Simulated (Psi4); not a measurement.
# C2H4Cl2 (1,1-dichloroethane): OMP2/cc-pVDZ (density fitting for correlation)

Aim: the vertical ionisation energy of C2H4Cl2 (1,1-dichloroethane) at OMP2/cc-pVDZ (density fitting for correlation), from 2 runs. 

The calculation is run with Psi4 1.11.

2 further runs of the same task are left out: 2 set aside as unsound or not needed.

## (1) The structure to begin with

The species is C2H4Cl2 (8 atoms), meant as a singlet with charge 0. As SMILES, `CC(Cl)Cl`. The shape is that of a PBE0-D4/def2-TZVP optimisation.

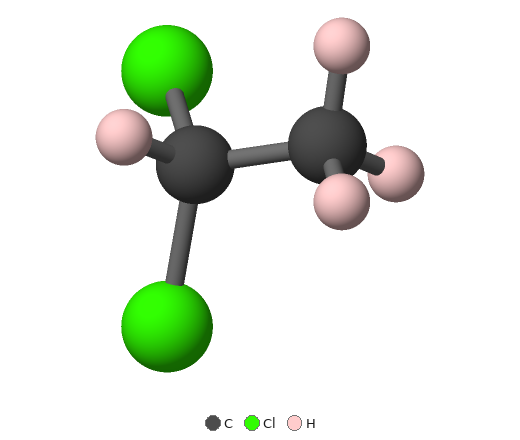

Viewed from a chosen angle; carbon dark grey, chlorine green, hydrogen pink.

## (2) A single-point energy at OMP2/cc-pVDZ (density fitting for correlation)

File job.py:

```python
import psi4

psi4.set_memory(2200000000)
psi4.set_num_threads(1)
psi4.core.set_output_file('output.dat', False)

mol = psi4.geometry("""
0 1
C
C 1 1.503627
Cl 2 1.777298 1 110.84227
Cl 2 1.777298 1 110.84208 3 -122.91601
H 1 1.090099 2 110.3849 4 -61.4606
H 1 1.091357 5 109.00453 2 -120.45437
H 1 1.091366 5 109.00346 6 -119.09256
H 2 1.087129 1 112.54827 5 179.99766
symmetry c1
no_reorient
no_com
""")

options = {'puream': True, 'e_convergence': 1e-09, 'd_convergence': 1e-08, 'scf_type': 'pk', 'num_frozen_docc': 12}
psi4.set_options(options)

energy_value = psi4.energy("omp2/cc-pVDZ")
print('E =', round(energy_value, 9))
for k, v in sorted(psi4.core.scalar_variables().items()):
    print(f'{k:45s} {v:18.10f}')
```

Run with:

```bash
$ python job.py
```

output.dat:

```text
[...]
  Running in c1 symmetry.
[...]
  Nuclear repulsion =  209.822871830091458
[...]
  Multiplicity = 1
[...]
  Nalpha       = 25
  Nbeta        = 25
[...]
    Number of basis functions: 84
[...]
   @RHF iter   1:  -997.00525328923106   -1.97816e-01   3.86493e-03 DIIS/ADIIS
[...]
   @RHF iter  11:  -997.07481589248596   -6.02540e-12   5.98099e-09 DIIS
[...]
    Orbital Energies [Eh]
    ---------------------
    Doubly Occupied:
       1A   -104.834001     2A   -104.834001     3A    -11.367687
       4A    -11.256599     5A    -10.561765     6A    -10.561742
       7A     -8.029246     8A     -8.029244     9A     -8.025758
      10A     -8.025756    11A     -8.025672    12A     -8.025670
      13A     -1.201447    14A     -1.090589    15A     -1.009991
      16A     -0.833818    17A     -0.666837    18A     -0.629316
      19A     -0.599663    20A     -0.549352    21A     -0.534614
      22A     -0.464502    23A     -0.462537    24A     -0.440400
      25A     -0.436676
[...]
  @RHF Final Energy:  -997.07481589248596
   => Energetics <=
    Nuclear Repulsion Energy =            209.8228718300914579
    One-Electron Energy =               -1792.8016118208574881
    Two-Electron Energy =                 585.9039240982799583
    Total Energy =                       -997.0748158924859581
[...]
 Multipole Moments:
 ------------------------------------------------------------------------------------
     Multipole            Electronic (a.u.)      Nuclear  (a.u.)        Total (a.u.)
 ------------------------------------------------------------------------------------
 L = 1.  Multiply by 2.5417464519 to convert [e a0] to [Debye]
 Dipole X            :         -2.4871131            3.0480507            0.5609376
 Dipole Y            :         -1.3527321            1.6578260            0.3050939
 Dipole Z            :          5.7970456           -6.4488755           -0.6518299
 Magnitude           :                                                    0.9124776
[...]
	Warning: cc_lambda option is changed to TRUE
	For this residual convergence, default PCG convergence is:     1.00e-07
[...]
	DF-MP2 Total Energy (a.u.)         :  -997.63482733660555
[...]
	DF-MP2 Total Energy (a.u.)         :  -997.63989800961554
[...]
	DF-OMP2 Total Energy (a.u.)        :  -997.63989800960883
[...]
```

The script printed:

```text
E = -997.63989801
CURRENT CORRELATION ENERGY                         -0.5650821171
CURRENT ENERGY                                   -997.6398980096
CURRENT REFERENCE ENERGY                         -997.0748158925
DD SOLVATION ENERGY                                 0.0000000000
HF KINETIC ENERGY                                 997.1948331050
HF POTENTIAL ENERGY                             -1994.2696489975
HF TOTAL ENERGY                                  -997.0748158925
HF VIRIAL RATIO                                     1.9998796452
MP2 CORRELATION ENERGY                             -0.5600114441
MP2 DOUBLES ENERGY                                 -0.5600114441
MP2 SINGLES ENERGY                                  0.0000000000
MP2 TOTAL ENERGY                                 -997.6348273366
NUCLEAR REPULSION ENERGY                          209.8228718301
OMP2 CORRELATION ENERGY                            -0.5650821171
OMP2 REFERENCE CORRECTION ENERGY                    0.0050449977
OMP2 TOTAL ENERGY                                -997.6398980096
ONE-ELECTRON ENERGY                             -1792.8016118209
PCM POLARIZATION ENERGY                             0.0000000000
PE ENERGY                                           0.0000000000
SCF ITERATION ENERGY                             -997.0748158925
SCF ITERATIONS                                     11.0000000000
SCF TOTAL ENERGY                                 -997.0748158925
SCS(N)-MP2 CORRELATION ENERGY                     997.0748158925
SCS(N)-MP2 TOTAL ENERGY                             0.0000000000
SCS(N)-OMP2 CORRELATION ENERGY                    997.0748158925
SCS(N)-OMP2 TOTAL ENERGY                            0.0000000000
SCS-MP2 CORRELATION ENERGY                        997.0748158925
SCS-MP2 TOTAL ENERGY                                0.0000000000
SCS-OMP2 CORRELATION ENERGY                       997.0748158925
SCS-OMP2 TOTAL ENERGY                               0.0000000000
SOS-MP2 CORRELATION ENERGY                        997.0748158925
SOS-MP2 TOTAL ENERGY                                0.0000000000
SOS-OMP2 CORRELATION ENERGY                       997.0748158925
SOS-OMP2 TOTAL ENERGY                               0.0000000000
TWO-ELECTRON ENERGY                               585.9039240983
```

Run time: 27 s. Hardware: 1 thread of AMD EPYC 7R43 (Zen 3), shared host; peak memory 0.36 GiB.

## (3) The doublet cation at the same level

File job.py:

```python
import psi4

psi4.set_memory('2200 MB')
psi4.set_num_threads(1)
psi4.set_output_file('psi4.out', False)

m = psi4.geometry("""
1 2
C      0.213020     0.798120    -0.002120
C     -0.185930    -0.645420     0.131760
Cl     1.107800    -1.715690    -0.450970
Cl    -1.697540    -0.967710    -0.745710
H      0.389570     1.047800    -1.048450
H     -0.583060     1.435840     0.385990
H      1.127130     0.979860     0.565730
H     -0.370980    -0.932790     1.163760
symmetry c1
""")

psi4.set_options({
    'reference': 'uhf',
    'puream': True,
    'e_convergence': 1e-09,
    'd_convergence': 1e-08,
    'scf_type': 'pk',
    'num_frozen_docc': 12,
    'maxiter': 100,
})

energy_value = psi4.energy('omp2/cc-pVDZ', molecule=m)
print(f'total energy {energy_value:.8f} hartree = {energy_value * 27.211386:.5f} eV')
for k, v in sorted(psi4.core.scalar_variables().items()):
    print(f'{k:45s} {v:18.10f}')
```

Run with:

```bash
$ python job.py
```

psi4.out:

```text
[...]
  Running in c1 symmetry.
[...]
  Nuclear repulsion =  209.822857765772625
[...]
  Multiplicity = 2
[...]
  Nalpha       = 25
  Nbeta        = 24
[...]
    Number of basis functions: 84
[...]
   @UHF iter   1:  -996.56097856664235    2.46459e-01   4.58207e-03 DIIS/ADIIS
[...]
   @UHF iter  30:  -996.66206450266554    2.38742e-11   7.35527e-09 DIIS
[...]
   @S^2 Observed:                7.629077512E-01
[...]
    Orbital Energies [Eh]
    ---------------------
    Alpha Occupied:
       1A   -105.127855     2A   -105.127853     3A    -11.619398
       4A    -11.464412     5A    -10.852807     6A    -10.852782
       7A     -8.326563     8A     -8.326560     9A     -8.317525
      10A     -8.317522    11A     -8.313933    12A     -8.313931
      13A     -1.472889    14A     -1.376995    15A     -1.245975
      16A     -1.080488    17A     -0.915218    18A     -0.866667
      19A     -0.841281    20A     -0.776271    21A     -0.766081
      22A     -0.741941    23A     -0.730414    24A     -0.718834
      25A     -0.702101
    Alpha Virtual:
[...]
  @UHF Final Energy:  -996.66206450266554
   => Energetics <=
    Nuclear Repulsion Energy =            209.8228577657726248
    One-Electron Energy =               -1779.8065667959554048
    Two-Electron Energy =                 573.3216445275172646
    Total Energy =                       -996.6620645026655438
  UHF NO Occupations:
  HONO-2 :   23  A 1.9988517
  HONO-1 :   24  A 1.9967526
[...]
 Multipole Moments:
 ------------------------------------------------------------------------------------
     Multipole            Electronic (a.u.)      Nuclear  (a.u.)        Total (a.u.)
 ------------------------------------------------------------------------------------
 L = 1.  Multiply by 2.5417464519 to convert [e a0] to [Debye]
 Dipole X            :         -1.3578160            1.4538219            0.0960059
 Dipole Y            :         -5.9811024            6.5811276            0.6000252
 Dipole Z            :         -2.2548819            2.8639390            0.6090571
 Magnitude           :                                                    0.8603475
[...]
	Warning: cc_lambda option is changed to TRUE
	For this residual convergence, default PCG convergence is:     1.00e-07
[...]
	DF-SCS-MP2 Total Energy (a.u.)     :  -997.21546545355227
	DF-SOS-MP2 Total Energy (a.u.)     :  -997.20778067318895
[...]
	DF-SCS-OMP2 Total Energy (a.u.)    :  -997.22204345957971
	DF-SOS-OMP2 Total Energy (a.u.)    :  -997.17023821448220
	DF-SCS(N)-OMP2 Total Energy (a.u.) :  -996.92659854820556
[...]
	DF-OMP2 Total Energy (a.u.)        :  -997.23945872321576
[...]
```

Wall time 66 s (1 thread of AMD EPYC 7R43 (Zen 3), shared host); peak memory 0.37 GiB.

## (4) Outcome

At OMP2/cc-pVDZ (density fitting for correlation), 12 core orbitals frozen:

| quantity | value |
| --- | --- |
| singlet C2H4Cl2: total energy | -997.63990 Eh |
| singlet C2H4Cl2: HOMO energy (Hartree–Fock orbitals) | -11.88 eV |
| singlet C2H4Cl2: LUMO energy (Hartree–Fock orbitals) | 4.33 eV |
| singlet C2H4Cl2: HOMO–LUMO gap (Hartree–Fock orbitals) | 16.21 eV |
| singlet C2H4Cl2: correlation energy (12 core orbitals frozen) | -565.1 mEh |
| doublet cation: total energy | -997.23946 Eh |
| doublet cation: HOMO energy (Hartree–Fock orbitals) (highest over α and β) | -16.15 eV |
| doublet cation: LUMO energy (Hartree–Fock orbitals) (lowest over α and β) | -10.50 eV |
| doublet cation: correlation energy (12 core orbitals frozen) | -577.4 mEh |
| doublet cation: ⟨S²⟩ of the reference determinant | 0.763 |
| vertical ionisation energy (to the doublet cation) | 10.897 eV |

What this shows: Removing an electron at fixed nuclei costs 10.90 eV (251 kcal/mol).
